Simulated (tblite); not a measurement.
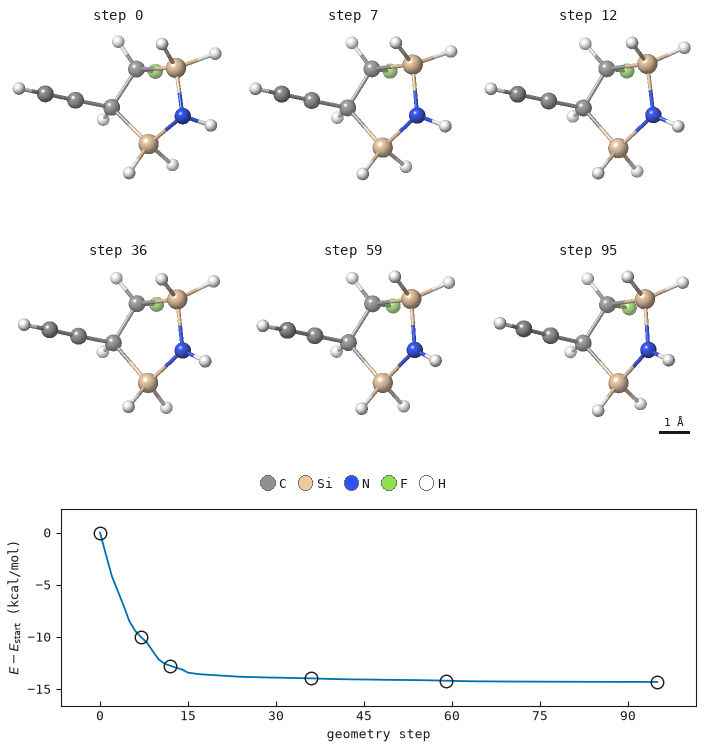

Frames of a relaxation of C4H8FNSi2, marked on the history of the run. The picture is a ball-and-stick view, seen face on.

Method: GFN2-xTB geometry optimisation, gas phase in tblite 0.8.0. 

> Describe the path.

Over 95 geometry steps the energy falls by 14.3 kcal/mol. The largest move after the best rigid fit is that of an H atom, 0.82 Å. Largest moves by element: H 0.82 Å, C 0.33 Å, N 0.25 Å, Si 0.22 Å, F 0.15 Å. Among the contacts that change: C–F 1.359 → 1.395 Å, C–Si 1.892 → 1.917 Å, C–C 1.218 → 1.198 Å, H–Si 1.484 → 1.464 Å. Bond angles that change, for instance: Si–N–Si 103.8° → 119.0°, N–Si–C 108.2° → 95.7°, Si–N–H 108.2° → 120.4°. The run took 0.73 s on 1 thread of Arm Neoverse V1 (shared host). From step 0 to 7: the N atom moves most (0.19 Å), energy −10.0 kcal/mol. From step 7 to 12: an H atom moves most (0.23 Å), energy −2.74 kcal/mol. From step 12 to 36: an H atom moves most (0.18 Å), energy −1.21 kcal/mol. From step 36 to 59: H atoms move most (0.20 Å), energy −0.23 kcal/mol. From step 59 to 95: an H atom moves most (0.13 Å), energy −0.12 kcal/mol.

```
step  E − E(0), kcal/mol
   0                0.00
   1               -2.10
   2               -4.15
   3               -5.56
   4               -6.97
   5               -8.49
   6               -9.42
   7              -10.03
   8              -10.54
   9              -11.38
  10              -12.16
  14              -13.13
  19              -13.65
  23              -13.79
  28              -13.88
  32              -13.93
  37              -13.99
  41              -14.05
  46              -14.09
  50              -14.12
  55              -14.15
  59              -14.20
  64              -14.26
  68              -14.28
  73              -14.29
  77              -14.30
  82              -14.31
  86              -14.31
  91              -14.32
  95              -14.32
```
